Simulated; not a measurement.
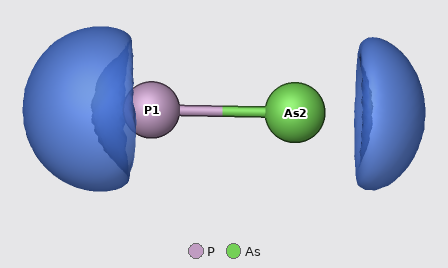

*AsP (SMILES P#[As]). Isosurface of the ELF at 0.85 (blue), seen from one side. Core shells and regions of very low density are left out.*

Geometry: PBE0-D4/def2-TZVP.

The calculation used an electronic-structure code, RKS PBE0-D4/def2-TZVPP.

```yaml
atoms:
  - { symbol: P, position_ang: [0.8482, -0.2805, 0.4354] }
  - { symbol: As, position_ang: [-0.8482, 0.2805, -0.4354] }
```

> Describe the localisation domains.

The surface consists of one lobe on As, pointing away from the bonds (lone pairs) and one lobe on P, pointing away from the bonds (lone pairs).

Values along some short contacts:
As–P (1.99 Å): the ELF peaks at about 0.80 between the atoms: a covalent bond.

The PBE0-D4/def2-TZVPP single point behind this (2 atoms in its input) needed 0.65 s of wall time on 2 threads of AMD EPYC 7R13. The host was shared with other jobs. The program was a development build.
